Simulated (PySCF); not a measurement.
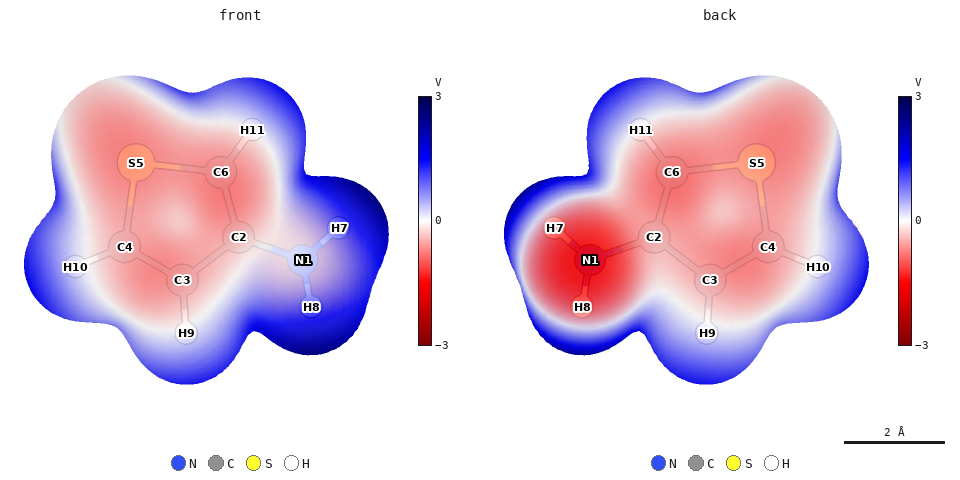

The picture shows: C$_{4}$H$_{5}$NS. The molecular electrostatic potential painted on the density surface at 0.004 e/bohr³, seen from the front and from behind; red is negative and blue positive.

Geometry: GFN2-xTB.

Method: CAM-B3LYP/def2-SVPD, SCF density, gas phase in PySCF 2.14.0.

```xyz
11

N    -1.7642   -0.4888    0.1383
C    -0.4709    0.0061    0.0634
C     0.6679   -0.8295   -0.1199
C     1.8339   -0.1421   -0.0774
S     1.5898    1.5371    0.1893
C    -0.1190    1.3129    0.2334
H    -2.4869    0.1992   -0.0077
H    -1.9171   -1.3378   -0.3844
H     0.5999   -1.8922   -0.2715
H     2.8314   -0.5181   -0.1862
H    -0.7595    2.1559    0.3966
```

> Which sites attract a positive test charge, and which a negative one?

A positive charge is drawn to the negative regions and a negative charge to the positive ones. The most negative region (about −1.5 V, or −35 kcal/mol for a unit charge) lies over N1, the most positive (about +2.4 V, or +55 kcal/mol for a unit charge) over H7 and H8. N1 is a likely acceptor of a hydrogen bond.

> How polar is the molecule by this calculation?

Its dipole moment is 1.85 D.

The TDDFT CAM-B3LYP/def2-SVPD run behind this (11 atoms in its input) needed 27 s on one thread of Arm Neoverse V1, with a peak memory of 0.73 GiB. The host was shared, so the time is rough.
